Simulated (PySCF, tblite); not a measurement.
# CH5N: deprotonation, part 2 of 3

tblite 0.8.0 and PySCF 2.14.0. Atoms count from 0. The steps go on from the part before.

## 9. Infrared spectrum with GFN2-xTB

Job settings and geometry (Å):

```
{"job": {"kind": "ir", "xc": "GFN2-xTB", "basis": "xTB"}, "charge": -1, "multiplicity": 1}
C     -0.617740     0.027298    -0.114532
N      0.873252    -0.052437    -0.301838
H     -0.852635     1.125998    -0.318125
H     -0.825615    -0.046322     1.030722
H      1.146446    -1.006415    -0.050983
H      1.411689     0.554680     0.347775
```

Output:

```text
mode    cm-1     km/mol
  1     398.5     16.17
  2     812.0     59.95
  3     957.1     16.86
  4    1017.2      4.49
  5    1250.8     53.57
  6    1289.1     22.71
  7    1529.8    154.02
  8    1622.2      6.25
  9    2138.4    972.20
 10    2419.2    578.01
 11    2917.4    373.10
 12    3256.9    142.39
ZPE 117.285  H(298)-E 128.505  G(298)-E 57.754 kJ/mol  S 237.30 J/(mol K)
```

The strongest bands and the atoms that carry them (share of the mass-weighted mode):

```tsv
cm⁻¹	km/mol	atoms
812	60.0	N1 40 %, C0 35 %, H5 16 %
1251	53.6	H3 59 %, C0 14 %, N1 11 %
1289	22.7	H2 45 %, H4 17 %, C0 16 %, H5 11 %
1530	154.0	H3 45 %, H2 42 %
2138	972.2	H3 89 %
2419	578.0	H2 90 %
2917	373.1	H5 93 %
3257	142.4	H4 94 %
```

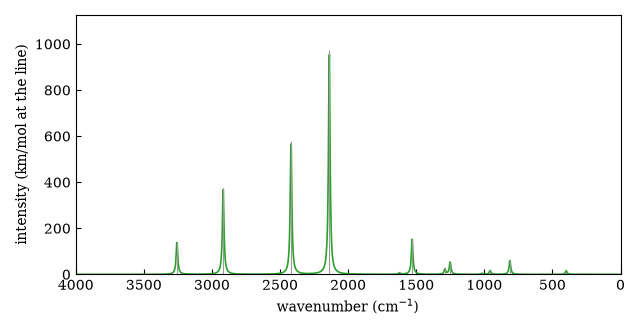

The infrared spectrum from these modes, unscaled. Lines are broadened to a width of 14 cm⁻¹ (Lorentzian).

## 10. Geometry optimisation at PBE0-D3(BJ)/ma-def2-SVP

This step treats CH4N−, `[CH2-]N`.

The job, as its differences from that of step 9:

```diff
@@ -1,2 +1,2 @@
-{"job": {"kind": "ir", "xc": "GFN2-xTB", "basis": "xTB"}, "charge": -1, "multiplicity": 1}
+{"job": {"xc": "PBE0", "basis": "ma-def2-SVP", "d3": "d3bj", "grid": 1, "kind": "geom"}, "charge": -1, "multiplicity": 1}
 C     -0.617740     0.027298    -0.114532
```

Output:

```text
step   0  E = -94.98956156  max force = 0.019692
step   1  E = -94.99273408  max force = 0.022568
step   2  E = -94.99406013  max force = 0.004708
step   3  E = -94.99430187  max force = 0.002566
step   4  E = -94.99442390  max force = 0.000945
step   5  E = -94.99443372  max force = 0.000362
optimisation converged
```

Run time: 5.1 s. Hardware: 1 thread of Arm Neoverse N1, shared host.

Along the way:

```tsv
step	energy from step 0 (eV)	largest force component (eV/Å)
0	0.0000	1.0126
1	-0.0863	1.1605
2	-0.1224	0.2421
3	-0.1290	0.1319
4	-0.1323	0.0486
5	-0.1326	0.0186
```

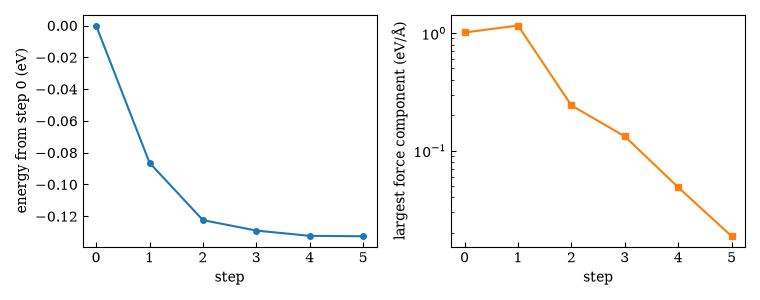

Energy and largest force along the relaxation.

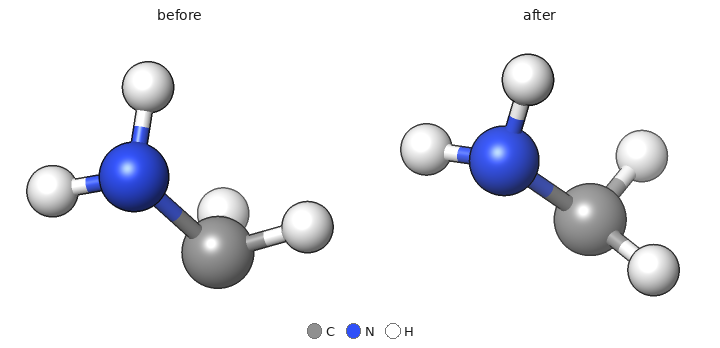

Before and after, at one scale.

Distances of close pairs at the start and the end, largest changes first:

```tsv
bond	before (Å)	after (Å)	change (Å)
C0–H3	1.166	1.119	-0.047
C0–H2	1.142	1.112	-0.030
C0–N1	1.505	1.477	-0.028
N1–H5	1.039	1.027	-0.013
N1–H4	1.024	1.015	-0.008
```

The final coordinates are the input of the step that follows.

```tsv
at the end point	value
point group (found at 0.08 Å tolerance)	C1
rotational constants (GHz, main isotopes)	134.9, 23.756, 23.523
```

## 11. Harmonic vibrations (CH4N−, [CH2-]N, multiplicity 1): PBE0-D3(BJ)/ma-def2-SVP

Job settings and geometry (Å):

```
{"job": {"xc": "PBE0", "basis": "ma-def2-SVP", "d3": "d3bj", "grid": 2, "kind": "hessian"}, "charge": -1, "multiplicity": 1}
C     -0.576842    -0.005254     0.161380
N      0.842782    -0.168412    -0.210691
H     -1.126892     0.480505    -0.674332
H     -0.712553     0.634164     1.070043
H      1.253578    -0.965840     0.264494
H      1.457762     0.630833    -0.017209
```

Output:

```text
coarse grid: 4632 points
cycle   1  E = -94.8769878273  dE =  2.161e-02  |g| = 5.552e-01  |ddm| = 2.257e+00
cycle   2  E = -94.6193133412  dE =  2.577e-01  |g| = 1.066e+00  |ddm| = 3.392e+00
cycle   3  E = -94.9845336181  dE = -3.652e-01  |g| = 3.947e-02  |ddm| = 2.480e+00
cycle   4  E = -94.9848980306  dE = -3.644e-04  |g| = 2.326e-02  |ddm| = 1.317e-01
cycle   5  E = -94.9850094773  dE = -1.114e-04  |g| = 9.165e-03  |ddm| = 3.834e-02
cycle   6  E = -94.9850281316  dE = -1.865e-05  |g| = 1.652e-03  |ddm| = 1.234e-02
cycle   7  E = -94.9850291106  dE = -9.789e-07  |g| = 2.408e-04  |ddm| = 5.331e-03
final grid: 43688 points
cycle   8  E = -94.9944412509  dE = -5.683e-06  |g| = 5.988e-03  |ddm| = 4.144e-02
cycle   9  E = -94.9944247651  dE =  1.649e-05  |g| = 9.869e-03  |ddm| = 2.304e-02
cycle  10  E = -94.9944511071  dE = -2.634e-05  |g| = 1.850e-04  |ddm| = 1.321e-02
cycle  11  E = -94.9944511158  dE = -8.672e-09  |g| = 1.370e-04  |ddm| = 1.640e-03
cycle  12  E = -94.9944511213  dE = -5.568e-09  |g| = 2.886e-05  |ddm| = 7.802e-04
cycle  13  E = -94.9944511220  dE = -6.722e-10  |g| = 5.888e-06  |ddm| = 6.090e-04
cycle  14  E = -94.9944511221  dE = -6.457e-11  |g| = 1.243e-06  |ddm| = 2.180e-04
converged SCF energy = -94.9944511221

mode    cm-1
  1     443.2
  2     695.9
  3     813.1
  4    1015.7
  5    1141.1
  6    1179.4
  7    1449.5
  8    1604.3
  9    2870.5
 10    2974.4
 11    3347.0
 12    3568.7
ZPE 126.223  H(298)-E 137.562  G(298)-E 66.846 kJ/mol  S 237.18 J/(mol K)
```

Wall time 18 s (1 thread of Arm Neoverse N1, shared host); peak memory 0.81 GiB.

Zero-point energy 126.22 kJ/mol (xTB gave 117.28).

## 12. Single point (CH₄N−, [CH2-]N, multiplicity 1): PBE0-D3(BJ)/ma-def2-TZVP

Geometry: PBE0-D3(BJ)/ma-def2-SVP.

Job settings and geometry (Å):

```
{"job": {"kind": "sp", "xc": "PBE0", "basis": "ma-def2-TZVP", "d3": "d3bj", "grid": 2}, "charge": -1, "multiplicity": 1}
C     -0.576842    -0.005254     0.161380
N      0.842782    -0.168412    -0.210691
H     -1.126892     0.480505    -0.674332
H     -0.712553     0.634164     1.070043
H      1.253578    -0.965840     0.264494
H      1.457762     0.630833    -0.017209
```

Output:

```text
coarse grid: 4632 points
cycle   1  E = -94.9845102398  dE =  3.711e-02  |g| = 5.920e-01  |ddm| = 1.600e+00
cycle   2  E = -94.1551944663  dE =  8.293e-01  |g| = 1.416e+00  |ddm| = 1.198e+02
cycle   3  E = -95.0856039330  dE = -9.304e-01  |g| = 2.317e-01  |ddm| = 1.197e+02
cycle   4  E = -95.1009959094  dE = -1.539e-02  |g| = 1.174e-01  |ddm| = 4.764e-01
cycle   5  E = -95.1043159958  dE = -3.320e-03  |g| = 2.044e-02  |ddm| = 2.313e-01
cycle   6  E = -95.1044106245  dE = -9.463e-05  |g| = 8.385e-03  |ddm| = 7.565e-02
cycle   7  E = -95.1044305687  dE = -1.994e-05  |g| = 2.828e-03  |ddm| = 1.346e-02
cycle   8  E = -95.1044328361  dE = -2.267e-06  |g| = 1.081e-03  |ddm| = 5.849e-03
final grid: 43688 points
cycle   9  E = -95.0982633405  dE = -2.239e-05  |g| = 4.628e-03  |ddm| = 2.635e-02
cycle  10  E = -95.0982547436  dE =  8.597e-06  |g| = 7.473e-03  |ddm| = 2.350e-02
cycle  11  E = -95.0982682173  dE = -1.347e-05  |g| = 5.202e-04  |ddm| = 1.136e-02
cycle  12  E = -95.0982682730  dE = -5.562e-08  |g| = 3.790e-04  |ddm| = 3.084e-03
cycle  13  E = -95.0982683087  dE = -3.575e-08  |g| = 4.474e-05  |ddm| = 7.351e-04
cycle  14  E = -95.0982683098  dE = -1.099e-09  |g| = 1.943e-05  |ddm| = 8.658e-04
converged SCF energy = -95.0982683098
```

Run time: 1.6 s. Hardware: 1 thread of Arm Neoverse N1, shared host.

## 13. Single point (CH₄N radical): PBE0-D3(BJ)/ma-def2-TZVP

Geometry: PBE0-D3(BJ)/ma-def2-SVP, that of another charge or spin state.

Job settings and geometry (Å):

```
{"job": {"kind": "sp", "xc": "PBE0", "basis": "ma-def2-TZVP", "d3": "d3bj", "grid": 2}, "charge": 0, "multiplicity": 2}
C     -0.576842    -0.005254     0.161380
N      0.842782    -0.168412    -0.210691
H     -1.126892     0.480505    -0.674332
H     -0.712553     0.634164     1.070043
H      1.253578    -0.965840     0.264494
H      1.457762     0.630833    -0.017209
```

Output:

```text
final grid: 43688 points
cycle   1  E = -95.0357993984  dE = -7.979e-03  |g| = 3.424e-01  |ddm| = 7.114e-01
cycle   2  E = -95.0265460801  dE =  9.253e-03  |g| = 3.542e-01  |ddm| = 4.947e-01
cycle   3  E = -95.0953982263  dE = -6.885e-02  |g| = 1.192e-02  |ddm| = 2.928e-01
cycle   4  E = -95.0954709890  dE = -7.276e-05  |g| = 9.701e-03  |ddm| = 1.751e-02
cycle   5  E = -95.0955115747  dE = -4.059e-05  |g| = 2.178e-03  |ddm| = 7.376e-03
cycle   6  E = -95.0955153713  dE = -3.797e-06  |g| = 5.549e-04  |ddm| = 2.550e-03
cycle   7  E = -95.0955157973  dE = -4.259e-07  |g| = 1.555e-04  |ddm| = 1.030e-03
cycle   8  E = -95.0955158319  dE = -3.462e-08  |g| = 4.205e-05  |ddm| = 3.159e-04
cycle   9  E = -95.0955158336  dE = -1.763e-09  |g| = 1.086e-05  |ddm| = 8.081e-05
converged SCF energy = -95.0955158336
```

Run time: 2.8 s. Hardware: 1 thread of Arm Neoverse N1, shared host.

## 14. Deprotonation: PBE0-D3(BJ)/ma-def2-TZVP

This step combines the energies above: geometries from PBE0-D3(BJ)/ma-def2-SVP, zero-point and thermal terms from PBE0-D3(BJ)/ma-def2-SVP.

Job settings and geometry (Å):

```
{"job": {"kind": "ac", "geom": {"xc": "PBE0", "basis": "ma-def2-SVP", "d3": "d3bj", "grid": 1}, "hess": 1, "level": {"xc": "PBE0", "basis": "ma-def2-TZVP", "d3": "d3bj"}}, "charge": 0, "multiplicity": 1}
C     -0.558031     0.092970    -0.035282
N      0.861019    -0.071886    -0.267888
H     -1.123652    -0.589206    -0.689083
H     -0.862992     1.115164    -0.308936
H     -0.896913    -0.087255     1.005403
H      1.172140    -1.015724    -0.055499
H      1.413930     0.565553     0.298370
```

Output (the driver's rows laid out field by field):

```text
deprotonation site by site, PBE0-D3(BJ)/ma-def2-TZVP // PBE0-D3(BJ)/ma-def2-SVP

row 1
  formula                 CH4N
  charge                  -1
  multiplicity            1
  smiles                  C[NH-]
  kept                    yes
  pieces                  1
  point_group             Cs
  atom                    1
  element                 N
  electronic              1727.77
  enthalpy                1688.03
  free_energy             1656.73
  vertical_detachment_ev  0.33
  share_gas               1.0

row 2
  formula                 CH4N
  charge                  -1
  multiplicity            1
  smiles                  [CH2-]N
  kept                    yes
  pieces                  1
  point_group             C1
  atom                    0
  element                 C
  electronic              1790.71
  enthalpy                1754.25
  free_energy             1722.68
  vertical_detachment_ev  0.075
  share_gas               2.793e-12
```

Wall time 90 s (1 thread of Arm Neoverse N1, shared host).

Some single points behind these values are not shown above.

Energy needed to remove a proton (kJ/mol, gas phase, 298 K for the thermal columns):

```tsv
site	product	electronic	enthalpy	free energy
N1	C[NH-]	1727.8	1688.0	1656.7
C0	[CH2-]N	1790.7	1754.2	1722.7
```

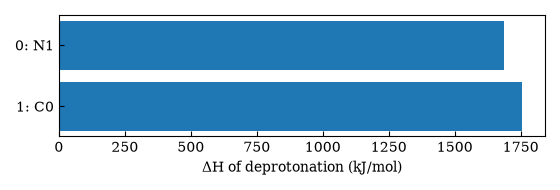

Energy needed to remove a proton, as enthalpies.

## 15. Single point (CH5N): wavefunction

Geometry: PBE0-D3(BJ)/ma-def2-SVP.

Job settings and geometry (Å):

```
{"job": {"kind": "sp", "xc": "CCSD(T)", "basis": "ma-def2-TZVP", "grid": 2}, "charge": 0, "multiplicity": 1}
C     -0.558031     0.092970    -0.035282
N      0.861019    -0.071886    -0.267888
H     -1.123652    -0.589206    -0.689083
H     -0.862992     1.115164    -0.308936
H     -0.896913    -0.087255     1.005403
H      1.172140    -1.015724    -0.055499
H      1.413930     0.565553     0.298370
```

With the program's defaults for keys left out, this is: wavefunction single point, frozen core, gas phase.

Output:

```text
final grid: 49064 points
cycle   1  E = -95.2318841823  dE =  3.755e-02  |g| = 2.767e-01  |ddm| = 1.549e+00
cycle   2  E = -95.2522464170  dE = -2.036e-02  |g| = 8.374e-02  |ddm| = 2.882e-01
cycle   3  E = -95.2539252623  dE = -1.679e-03  |g| = 3.047e-02  |ddm| = 7.246e-02
cycle   4  E = -95.2541825309  dE = -2.573e-04  |g| = 6.268e-03  |ddm| = 2.226e-02
cycle   5  E = -95.2541970331  dE = -1.450e-05  |g| = 1.744e-03  |ddm| = 7.628e-03
cycle   6  E = -95.2541987906  dE = -1.757e-06  |g| = 6.169e-04  |ddm| = 3.022e-03
cycle   7  E = -95.2541990609  dE = -2.703e-07  |g| = 1.961e-04  |ddm| = 1.278e-03
cycle   8  E = -95.2541991008  dE = -3.989e-08  |g| = 3.828e-05  |ddm| = 5.375e-04
cycle   9  E = -95.2541991022  dE = -1.403e-09  |g| = 8.190e-06  |ddm| = 1.466e-04
converged SCF energy = -95.2541991022
E(HF, exact integrals) = -95.2542134103
E(MP2) = -95.6444107313
E(CCSD) = -95.6705786085
E(CCSD(T)) = -95.6845047018
T1 diagnostic = 0.0085
```

Wall time 29 s (1 thread of Arm Neoverse N1, shared host); peak memory 0.8 GiB.

## 16. Single point (CH₄N−, C[NH-], multiplicity 1): wavefunction

Geometry: PBE0-D3(BJ)/ma-def2-SVP.

Job settings and geometry (Å):

```
{"job": {"kind": "sp", "xc": "CCSD(T)", "basis": "ma-def2-TZVP", "grid": 2}, "charge": -1, "multiplicity": 1}
C     -0.494782     0.077713    -0.005335
N      0.894105    -0.174199    -0.127250
H     -1.072482    -0.868147    -0.128204
H     -0.984276     0.781142    -0.761910
H     -0.881522     0.489815     0.988373
H      1.379918     0.722440    -0.004925
```

Method: wavefunction single point, frozen core, gas phase.

Output:

```text
final grid: 43688 points
cycle   1  E = -94.5119591856  dE = -4.395e-02  |g| = 4.980e-01  |ddm| = 1.550e+00
cycle   2  E = -94.5499300525  dE = -3.797e-02  |g| = 3.801e-01  |ddm| = 1.013e+00
cycle   3  E = -94.5814534833  dE = -3.152e-02  |g| = 3.274e-02  |ddm| = 3.679e-01
cycle   4  E = -94.5819786123  dE = -5.251e-04  |g| = 8.124e-03  |ddm| = 7.482e-02
cycle   5  E = -94.5820225104  dE = -4.390e-05  |g| = 2.888e-03  |ddm| = 1.873e-02
cycle   6  E = -94.5820284401  dE = -5.930e-06  |g| = 1.004e-03  |ddm| = 5.755e-03
cycle   7  E = -94.5820297857  dE = -1.346e-06  |g| = 3.710e-04  |ddm| = 3.802e-03
cycle   8  E = -94.5820299947  dE = -2.090e-07  |g| = 1.128e-04  |ddm| = 2.073e-03
cycle   9  E = -94.5820300149  dE = -2.018e-08  |g| = 2.871e-05  |ddm| = 7.448e-04
cycle  10  E = -94.5820300160  dE = -1.177e-09  |g| = 6.378e-06  |ddm| = 1.298e-04
converged SCF energy = -94.5820300160
E(HF, exact integrals) = -94.5820534612
E(MP2) = -94.9906343310
E(CCSD) = -95.0091274409
E(CCSD(T)) = -95.0263667151
T1 diagnostic = 0.0142
```

Wall time 25 s (1 thread of Arm Neoverse N1, shared host); peak memory 0.69 GiB.

## 17. Single point (CH₄N−, [CH2-]N, multiplicity 1): wavefunction

Geometry: PBE0-D3(BJ)/ma-def2-SVP.

Job settings and geometry (Å):

```
{"job": {"kind": "sp", "xc": "CCSD(T)", "basis": "ma-def2-TZVP", "grid": 2}, "charge": -1, "multiplicity": 1}
C     -0.576842    -0.005254     0.161380
N      0.842782    -0.168412    -0.210691
H     -1.126892     0.480505    -0.674332
H     -0.712553     0.634164     1.070043
H      1.253578    -0.965840     0.264494
H      1.457762     0.630833    -0.017209
```

Method: wavefunction single point, frozen core, gas phase.

Output:

```text
final grid: 43688 points
cycle   1  E = -94.5105323476  dE = -2.982e-02  |g| = 3.642e-01  |ddm| = 1.608e+00
cycle   2  E = -94.5460329355  dE = -3.550e-02  |g| = 2.157e-01  |ddm| = 7.919e-01
cycle   3  E = -94.5575189935  dE = -1.149e-02  |g| = 3.570e-02  |ddm| = 2.289e-01
cycle   4  E = -94.5583687425  dE = -8.497e-04  |g| = 1.197e-02  |ddm| = 9.982e-02
cycle   5  E = -94.5585351198  dE = -1.664e-04  |g| = 5.862e-03  |ddm| = 6.422e-02
cycle   6  E = -94.5585780286  dE = -4.291e-05  |g| = 2.532e-03  |ddm| = 4.075e-02
cycle   7  E = -94.5585941410  dE = -1.611e-05  |g| = 9.820e-04  |ddm| = 4.129e-02
cycle   8  E = -94.5585965101  dE = -2.369e-06  |g| = 2.965e-04  |ddm| = 2.245e-02
cycle   9  E = -94.5585968392  dE = -3.291e-07  |g| = 1.232e-04  |ddm| = 1.042e-02
cycle  10  E = -94.5585968979  dE = -5.877e-08  |g| = 4.365e-05  |ddm| = 4.893e-03
cycle  11  E = -94.5585969040  dE = -6.108e-09  |g| = 1.384e-05  |ddm| = 1.461e-03
converged SCF energy = -94.5585969040
E(HF, exact integrals) = -94.5586180545
E(MP2) = -94.9662106907
E(CCSD) = -94.9856386022
E(CCSD(T)) = -95.0026414242
T1 diagnostic = 0.0149
```

It took 27 s on 1 thread of Arm Neoverse N1, shared host; peak memory 0.71 GiB.

(Part 2 of 3 ends here.)
